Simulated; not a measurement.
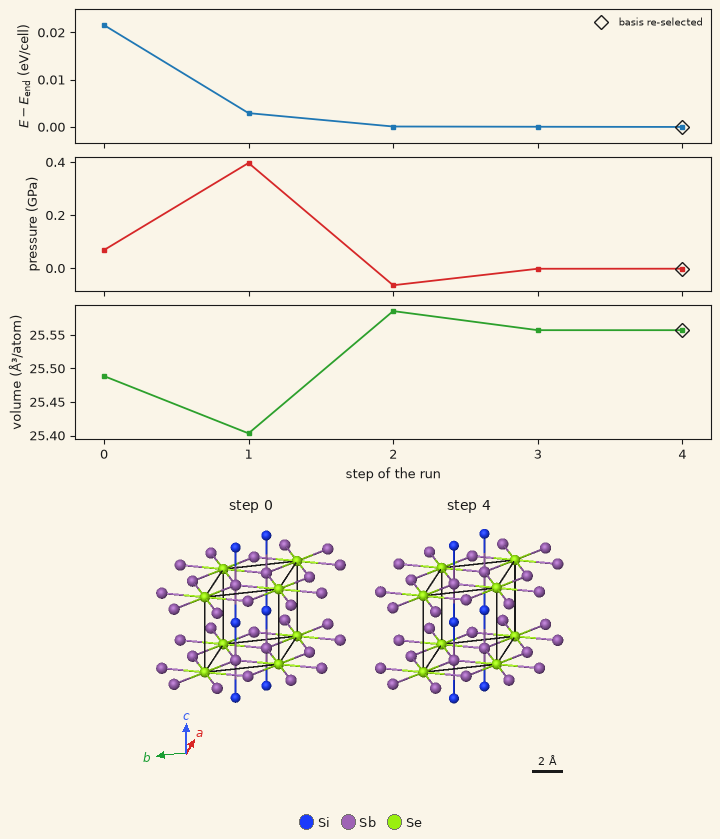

First and last geometry of a relaxation of crystalline Si₂Sb₂Se (a generated structure, set up in P6/mmm), with the history of the run. Style: ball-and-stick. Shown: the cell of the calculation, from a free direction.

Level of theory: DFT PBE, scalar-relativistic, plane waves, PAW. Set-up: plane-wave cutoff 420 eV; k-point mesh 12 × 12 × 8; occupations gaussian; smearing width 0.1 eV; no spin polarisation; cell and atoms relaxed; force threshold 0.01 eV/Å; at most 80 steps.

Did the run converge, and what did it change?

Answer. It converged. No atom moves by more than 0.005 Å relative to the cell. Cell: a = b 5.186 → 5.150 Å (−0.7 %), c 5.472 → 5.564 Å (+1.7 %). Volume +0.3 %. Among the contacts that change: Sb–Si 2.736 → 2.782 Å, Sb–Se 2.994 → 2.973 Å. The space group stays P6/mmm (No. 191). Over 3 accepted moves (4 points after the start) the energy falls by 21.6 meV per cell of the calculation. All forces vanish by symmetry, so only the cell relaxes. The pressure goes from 0.07 to 0.00 GPa. The SCF was repeated once at an unchanged geometry on a basis and grid sized afresh for the cell, which shifted the energy by less than 0.05 meV per cell of the calculation at most.

| step | E − E(0), meV/atom | pressure, GPa | volume, Å³/atom | note |
| --- | --- | --- | --- | --- |
| 0 | 0.00 | 0.07 | 25.489 |  |
| 1 | -3.73 | 0.40 | 25.403 |  |
| 2 | -4.30 | -0.06 | 25.586 |  |
| 3 | -4.31 | 0.00 | 25.557 |  |
| 4 | -4.31 | 0.00 | 25.557 | same geometry, new basis |

Run time: the PBE cell relaxation behind this (5 atoms in its input) took 1.8 min of wall time on one thread of Arm Neoverse V1, with a peak memory of 0.6 GiB. Command: `dft run input.yaml --threads 1 --pin off --max-ram 2560MiB --backend cpu --events-out ev --progress --plain --runs-dir out`. The host was shared with other jobs. The program was a development build.
